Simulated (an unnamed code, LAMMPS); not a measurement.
# Amorphous Hg33S25Se8 (66 atoms) in motion, part 3 of 3

Aim: follow amorphous Hg33S25Se8 (66 atoms) for a short time with forces from DFT, then look at structure and electrons in the last frame.

unnamed code; Kohn-Sham DFT, revPBE, PAW (set soft_2), plane waves.

The cell: 33 Hg, 25 S and 8 Se. The quench rate of 300 K/ps far exceeds what a furnace or splat quench reaches. The starting topology of bonds comes from the classical model. The Brillouin zone is sampled at Γ only, in a cell whose shortest periodic width is 12 Å. The levels lack spin–orbit coupling.

So far. Step 3 (Dynamics started at 300 K): Over the second half of 94 fs the temperature averages 611 K with swings of 34 K r.m.s. The conserved energy stays within 0.26 meV/atom, peak to peak. From first frame to last S has the largest mean square displacement, 0.22 Å² at the end; the farthest move is 0.83 Å. The mean temperature of 611 K lies well off the 300 K of the input, so the thermostat hasn't yet brought the run to equilibrium. The run spans 0.09 ps, too short for its means to be equilibrium values.

### Step 5. Single point at the last frame

The last frame is solved again with fuller output, to read the electronic structure of a thermally displaced geometry.

Contents of input.yaml:

```yaml
crystal:
  lattice:
    - [12.034, 0.0, 0.0]
    - [0.0, 12.034, 0.0]
    - [0.0, 0.0, 12.034]
  atoms:
    - { symbol: Hg, position: [0.579, 0.2901, 0.59926] }
    - { symbol: Hg, position: [0.29891, 0.39345, 0.77005] }
    - { symbol: Hg, position: [0.10497, 0.54747, 0.50422] }
    - { symbol: Hg, position: [0.24577, 0.37339, 0.23771] }
    - { symbol: Hg, position: [0.88965, 0.80645, 0.63863] }
    - { symbol: Hg, position: [0.68619, 0.12602, 0.84331] }
    - { symbol: Hg, position: [0.77216, 0.03282, 0.4526] }
    - { symbol: Hg, position: [0.56087, 0.16055, 0.26746] }
    - { symbol: Hg, position: [0.34737, 0.09133, 0.79016] }
    - { symbol: Hg, position: [0.38418, 0.96104, 0.38123] }
    - { symbol: Hg, position: [0.33968, 0.67907, 0.25998] }
    - { symbol: Hg, position: [0.83907, 0.31911, 0.09671] }
    - { symbol: Hg, position: [0.99696, 0.14582, 0.83851] }
    - { symbol: Hg, position: [0.92717, 0.25974, 0.37894] }
    - { symbol: Hg, position: [0.38651, 0.63347, 0.60429] }
    - { symbol: Hg, position: [0.59962, 0.5196, 0.09574] }
    - { symbol: Hg, position: [0.92297, 0.60427, 0.20395] }
    - { symbol: Hg, position: [0.10974, 0.65101, 0.80418] }
    - { symbol: Hg, position: [0.06817, 0.41326, 0.98873] }
    - { symbol: Hg, position: [0.87142, 0.93792, 0.09846] }
    - { symbol: Hg, position: [0.03451, 0.84744, 0.29439] }
    - { symbol: Hg, position: [0.59473, 0.56058, 0.79249] }
    - { symbol: Hg, position: [0.9445, 0.46963, 0.67038] }
    - { symbol: Hg, position: [0.53455, 0.86644, 0.0443] }
    - { symbol: Hg, position: [0.66387, 0.74225, 0.37914] }
    - { symbol: Hg, position: [0.63422, 0.45361, 0.43245] }
    - { symbol: Hg, position: [0.33581, 0.22666, 0.48816] }
    - { symbol: Hg, position: [0.82738, 0.6376, 0.9158] }
    - { symbol: Hg, position: [0.37579, 0.11564, 0.09914] }
    - { symbol: Hg, position: [0.05863, 0.05075, 0.58315] }
    - { symbol: Hg, position: [0.56735, 0.89575, 0.63551] }
    - { symbol: Hg, position: [0.2579, 0.86133, 0.56357] }
    - { symbol: Hg, position: [0.12401, 0.96042, 0.91512] }
    - { symbol: S, position: [0.48683, 0.37517, 0.16708] }
    - { symbol: S, position: [0.74136, 0.26061, 0.2723] }
    - { symbol: S, position: [0.31096, 0.60441, 0.79255] }
    - { symbol: S, position: [0.37048, 0.91989, 0.71918] }
    - { symbol: S, position: [0.84391, 0.12869, 0.00126] }
    - { symbol: S, position: [0.0171, 0.63182, 0.02115] }
    - { symbol: S, position: [0.57478, 0.69081, 0.57332] }
    - { symbol: S, position: [0.33088, 0.24115, 0.91601] }
    - { symbol: S, position: [0.06648, 0.8823, 0.10347] }
    - { symbol: S, position: [0.72725, 0.5731, 0.27228] }
    - { symbol: S, position: [0.07471, 0.85737, 0.7095] }
    - { symbol: S, position: [0.35717, 0.94047, 0.00956] }
    - { symbol: S, position: [0.04722, 0.34359, 0.80418] }
    - { symbol: S, position: [0.72382, 0.83037, 0.01992] }
    - { symbol: S, position: [0.75253, 0.44462, 0.95058] }
    - { symbol: S, position: [0.27949, 0.47132, 0.04731] }
    - { symbol: S, position: [0.59633, 0.30252, 0.79739] }
    - { symbol: S, position: [0.21716, 0.17069, 0.63948] }
    - { symbol: S, position: [0.47663, 0.61028, 0.93569] }
    - { symbol: S, position: [0.84931, 0.13487, 0.64718] }
    - { symbol: S, position: [0.80428, 0.62508, 0.69679] }
    - { symbol: S, position: [0.50355, 0.82407, 0.2732] }
    - { symbol: S, position: [0.18012, 0.75225, 0.42136] }
    - { symbol: S, position: [0.25712, 0.65069, 0.088] }
    - { symbol: S, position: [0.7101, 0.9386, 0.77671] }
    - { symbol: Se, position: [0.25495, 0.13595, 0.2832] }
    - { symbol: Se, position: [0.81828, 0.32592, 0.5611] }
    - { symbol: Se, position: [0.56741, 0.08866, 0.48961] }
    - { symbol: Se, position: [0.30083, 0.4322, 0.55568] }
    - { symbol: Se, position: [0.04556, 0.43155, 0.30326] }
    - { symbol: Se, position: [0.85275, 0.83479, 0.42554] }
    - { symbol: Se, position: [0.02908, 0.08041, 0.36308] }
    - { symbol: Se, position: [0.42307, 0.47009, 0.34163] }
kpoints:
  mp_grid: { grid: [1, 1, 1] }
hamiltonian:
  xc: revpbe
scf:
  occupations: { method: gaussian, width: 0.05 }
output:
  forces: true
  stress: true
  populations: intrinsic
  dos:
    method: { smearing: { sigma: 0.15 } }
    de: 0.1
    projected: { site_lists: { Hg: [Hg], S: [S], Se: [Se] } }
  eigenvalues: true
  write_density: true
  write_potential: true
  volumetric_format: npy
  elf: true
```

The run is started by

```
$ dft run input.yaml --threads 4 --pin off --max-ram 8192MiB --backend cpu --events-out ev --progress --plain --runs-dir out
```

Numbers of over 12 decimals in the logs are rounded to 6 here.

The program printed:

```text
[...]
Crystal: 66 atoms, lattice volume = 1742.730 Å³
Basis set: ecut = 420 eV, 34049 PW (Γ), exchange–correlation on 162×162×162 points (8 copies of the dense FFT grid, shifted against one another)
Bands: 563, of which v1, the nominal top of the filled ones, is band 469 counted from 1 (468 counted from 0)
Symmetry: 1 space group operations
[...]
k-points: 1
[...]
SCF iter   1: F=—  HF=-522578.228086 eV  |F-HF|=—  |Δ(HF+E_count)|=         —  Δρ=4.83e-3  dr2=1.43e0  ethr=1.77e-3  ⟨swp⟩=6.0  Hψ=1991  notcnv=0  defer=7
[...]
SCF iter  13: F=-522578.065038 eV  HF=-522578.065038 eV  |F-HF|=1.89e-8  |Δ(HF+E_count)|=   1.25e-8  Δρ=7.78e-7  dr2=2.47e-8  ethr=1.07e-11  ⟨swp⟩=14.0  Hψ=4352  notcnv=0
SCF 1 converged in 13 iterations: F = -522578.065038 eV  dr2 = 2.47e-8
[...]
SCF converged after 13 iterations
Free energy (F): -522578.065038 eV
[...]
Internal energy: -522578.032901 eV  (E = F + TS)
E sigma→0 (E₀):  -522578.048970 eV
Entropy (-TS):   -0.032137 eV (-0.487 meV/atom)
Fermi energy:    8.432538 eV
[...]
--- Forces (eV/Å), atoms counted from 1 ---
  atom   1  Hg    -0.10125336     0.23878336    -0.32040540
  atom   2  Hg    -0.07790256    -0.78812433     0.69152759
  atom   3  Hg    -0.60106306    -0.03465388     0.20374096
  atom   4  Hg    -0.29986774    -0.16726522    -0.04041074
  atom   5  Hg    -0.02085258     0.07099464     0.36650077
  atom   6  Hg    -0.01825827     0.35807609    -0.10275204
  atom   7  Hg     0.41047877     0.19171571     0.22804807
  atom   8  Hg    -0.52221955     0.22248398    -0.37163233
  atom   9  Hg    -0.02362738     1.22816921     0.92094587
  atom  10  Hg     0.07568912     0.08032290    -0.38222914
  atom  11  Hg     0.83159628     0.13923623     1.10301697
  atom  12  Hg    -0.16428950     0.12203057    -0.17549590
  atom  13  Hg    -0.26892965    -0.29846803     0.33230912
  atom  14  Hg    -0.24550239     0.72322968     0.15597758
[...]
atom  65  Se     0.62894024    -0.84047510    -0.17648905
  atom  66  Se     0.03892865    -0.58948864    -0.97630314
  max |Σ_I F_I| component: 1.65e-5 eV/Å
--- Stress (GPa, compression-positive) ---
        4.615764       0.327547       0.217852
        0.327547       3.542669       0.516870
        0.217852       0.516870       4.314901
  P = ⅓ Tr σ = 4.1578 GPa (41.578 kbar)
--- Band table (eV) ---
[...]
--- intrinsic populations: 66 sites ---
  site symbol       q [e]
     0     Hg     19.1891
     1     Hg     18.9971
     2     Hg     19.4705
[...]
65     Se     16.5307
  spilling = 0.000000 (of n_electrons = 938.000000)
```

Wall time 57 s (4 threads of Arm Neoverse V1, shared host); peak memory 2.7 GiB; 3.7 min of CPU time.

Read from the output:

```yaml
free_energy: -522578.0650 eV
free_energy_per_atom: -7917.8495 eV/atom
scf_cycles: 13
pressure: 4.158 GPa
r_m_s_force_component: 0.4981 eV/Å
longest_force: 2.364 eV/Å
fermi_energy: 8.433 eV
levels_partly_filled_by_over_2_per_cent: 2
```

Length of the force by element:

```
element  coordination  atoms  mean length of the force (eV/Å)  spread  least  most
     Hg           all     33                            0.657   0.361  0.258  1.54
      S           all     25                            0.844   0.557  0.167  2.36
     Se           all      8                            0.680   0.408  0.178  1.35
```

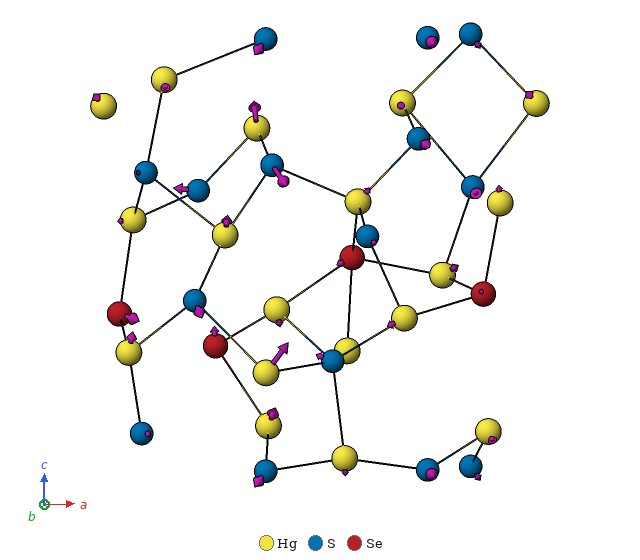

Forces as arrows; the longest in the cell is 2.36 eV/Å. Drawn is a slice 6 Å thick, seen along the normal of the ac plane. Bonds to atoms that aren't drawn are left out.

Intrinsic-atomic-orbital charges by element:

```
element  coordination  atoms  mean charge (e)  spread  least    most
     Hg           all     33            0.902   0.137  0.529    1.06
      S           all     25           -0.924   0.192  -1.14  -0.422
     Se           all      8           -0.831   0.158  -1.03  -0.531
```

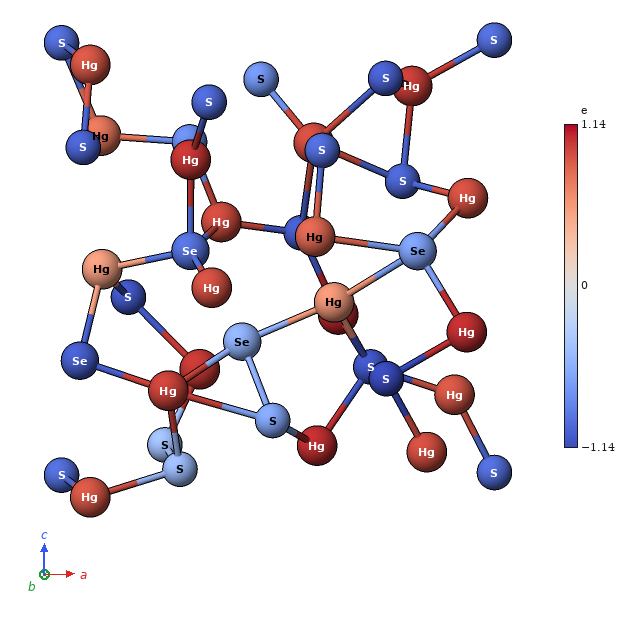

Atoms coloured by intrinsic-atomic-orbital charge. Drawn is a slice 7 Å thick, seen along the normal of the ac plane.

Density of states as counts of states in windows of 1 eV (from the Fermi level), total and the larger projections:

```
from (eV)  to (eV)  total   Hg d   S p  Hg s  Se p   S s
      -18      -15    0.0    0.0   0.0   0.0   0.0   0.0
      -15      -14    2.5    0.1   0.1   0.2   0.0   1.7
      -14      -13   20.3    1.1   0.2   1.8   0.1   8.7
      -13      -12   37.6    2.7   0.4   2.4   0.1  27.4
      -12      -11    5.6    0.4   0.2   0.2   0.1   4.0
      -11       -9    0.0    0.0   0.0   0.0   0.0   0.0
       -9       -8    2.3    1.7   0.4   0.1   0.0   0.1
       -8       -7   94.2   79.7   8.4   2.5   2.8   0.5
       -7       -6  219.1  204.7   6.8   2.8   2.3   1.7
       -6       -5   28.8   17.7   3.4   4.8   1.7   0.8
       -5       -4   36.5    6.8  11.9  11.5   4.2   1.3
       -4       -3   27.0    3.1  12.6   4.9   4.5   0.9
       -3       -2   38.6    3.4  23.4   2.0   7.6   0.5
       -2       -1   49.5    4.3  31.5   1.7   9.5   0.4
       -1        0   32.1    2.0  20.7   2.8   4.6   0.3
        0        1   15.7    0.5   6.0   4.7   2.6   0.3
        1        2   22.9    0.4   7.4   8.2   3.0   0.6
        2        3   25.1    0.4   7.6   9.5   2.3   0.4
        3        4   17.3    0.1   1.8   2.0   0.5   0.1
        4        5   33.1    0.1   1.8   1.5   0.5   0.1
```

The stored curve holds about 594 of the 938 electrons; the rest, give or take the few that broadening carries across the Fermi level, lie in deeper levels below its range.

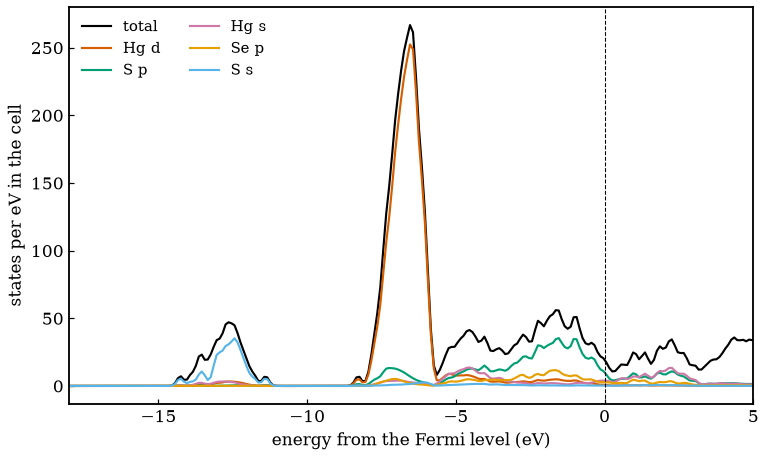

Total and projected density of states, with the broadening of the input.

The levels nearest the highest filled one (over half full), pooled over k-points and spins:

```
level less the highest filled one (eV)  occupation
                                -0.395           2
                                -0.346           2
                                -0.273           2
                                -0.203           2
                               -0.0979           2
                                     0        1.71
                                0.0751       0.289
                                 0.230           0
                                 0.434           0
                                 0.591           0
                                 0.678           0
                                 0.841           0
```

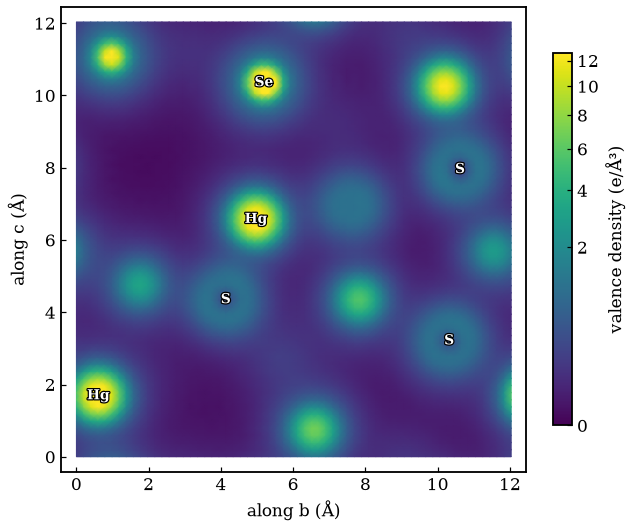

Valence density in the bc plane at fractional x = 0.059, with atoms of Hg and S and Se within 0.2 Å of it. It is the smooth field of the valence electrons, not physical close to the nuclei. The map starts off the cell's origin, so that atoms lie inside it. The colour scale is stretched toward low values.

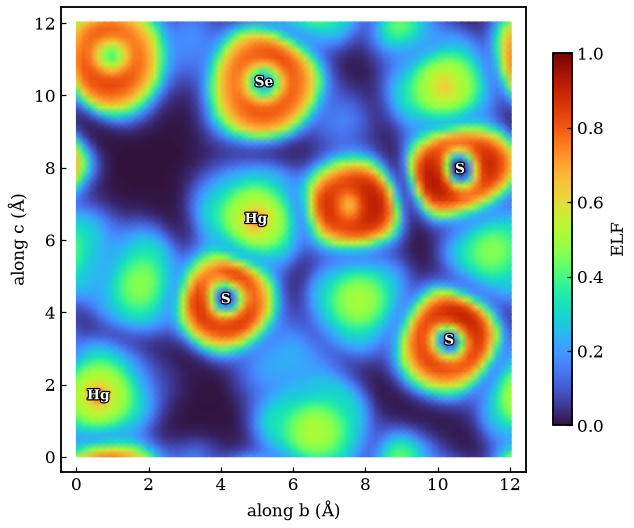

ELF in the bc plane at fractional x = 0.059, with atoms of Hg and S and Se within 0.2 Å of it. It is the smooth field of the valence electrons, not physical close to the nuclei. The map starts off the cell's origin, so that atoms lie inside it.

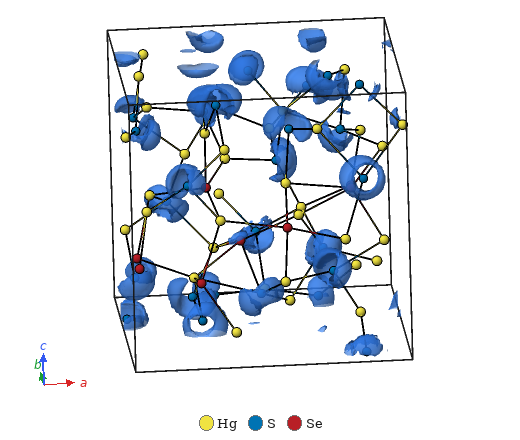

Surface of ELF = 0.85. Bonds to atoms that aren't drawn are left out.

Mean intrinsic-atomic-orbital charges: Hg +0.90, S -0.92, Se -0.83 e. Within 0.4 eV of the Fermi level the largest share is S p (57 % of the projected weight).

A closer look about S37, which bears the longest force: 10 atoms, nearest first, numbered in the order of the input, with positions taken from that point.

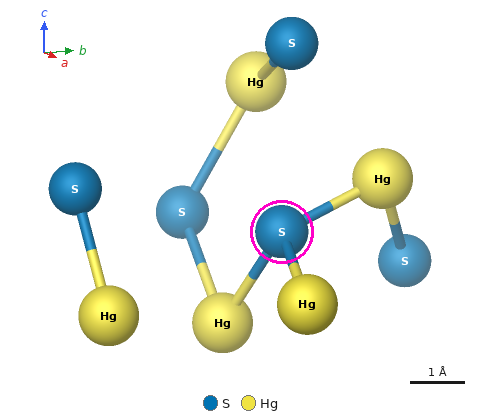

The atoms of the table, within 4.0 Å (arrows a, b, c point along x, y, z); some may hide others; the central atom is ringed.

```
atom      x      y      z  distance (Å)  bonds  intrinsic-atomic-orbital charge (e)     Fx     Fy  Fz (eV/Å)
 S37   0.00   0.00   0.00          0.00      3                                -0.91   0.44  -2.23      -0.65
 Hg9  -0.28   2.06   0.85          2.25      3                                 1.05  -0.02   1.23       0.92
Hg32  -1.35  -0.70  -1.87          2.42      3                                 0.95   0.10   0.46       0.54
Hg31   2.37  -0.29  -1.01          2.59      4                                 0.99   0.26   0.04       0.30
 S45  -0.16   0.25   3.49          3.51      3                                -0.99  -0.40  -0.58      -0.47
 S44  -3.56  -0.75  -0.12          3.64      5                                -1.12  -0.11   0.12      -0.01
 S51  -1.85   3.02  -0.96          3.67      3                                -1.12  -0.79   0.17       0.07
Hg15   0.19  -3.45  -1.38          3.72      3                                 0.93   0.11   0.02      -0.40
Hg33  -2.97   0.49   2.36          3.82      3                                 0.57   0.07   0.43      -0.31
 S36  -0.72  -3.80   0.88          3.96      3                                -0.77  -0.25   0.49       1.02
```

The column of bonds counts only the pairs Hg-S within 3.15 Å, Hg-Se within 3.08 Å, S-S within 2.37 Å, S-Se within 2.54 Å; other neighbours, such as metal atoms beside each other in a compound, aren't counted, and periodic images can show an atom twice.

### Step 6. Summary of results

| Quantity | Value |
| --- | --- |
| mean temperature, second half | 610.9 K |
| temperature swing, second half | 33.83 K |
| slope of the conserved energy against time, by least squares | -1.317 meV/atom/ps |
| free energy per atom | -7917.8495 eV/atom |
| pressure | 4.158 GPa |
| r.m.s. force component | 0.4981 eV/Å |
| wall time of the 2 DFT runs | 21 min |

Over the second half of 94 fs the temperature averages 611 K with swings of 34 K r.m.s. The conserved energy stays within 0.26 meV/atom, peak to peak. The mean temperature of 611 K lies well off the 300 K of the input, so the thermostat hasn't yet brought the run to equilibrium. The run spans 0.09 ps, too short for its means to be equilibrium values. Counting bands leaves a spacing of only 0.075 eV (at Γ alone), which the smearing bridges: 2 levels are partly filled by over 2 %, so a gap, if any, is small at this level.

What to keep in mind: The pressure of 4.2 GPa is that of one thermal frame at a volume set beforehand, without the kinetic term.

[Logs are printed without paths, hosts, clocks, repeated set-up lines and the standing remarks that a program may print on its own settings, such as how far it seeks lower states.]

[Hosts, paths, dates, database ids (printed as entryN), source tags and the programs' standing remarks are cut or masked in the printed files.]
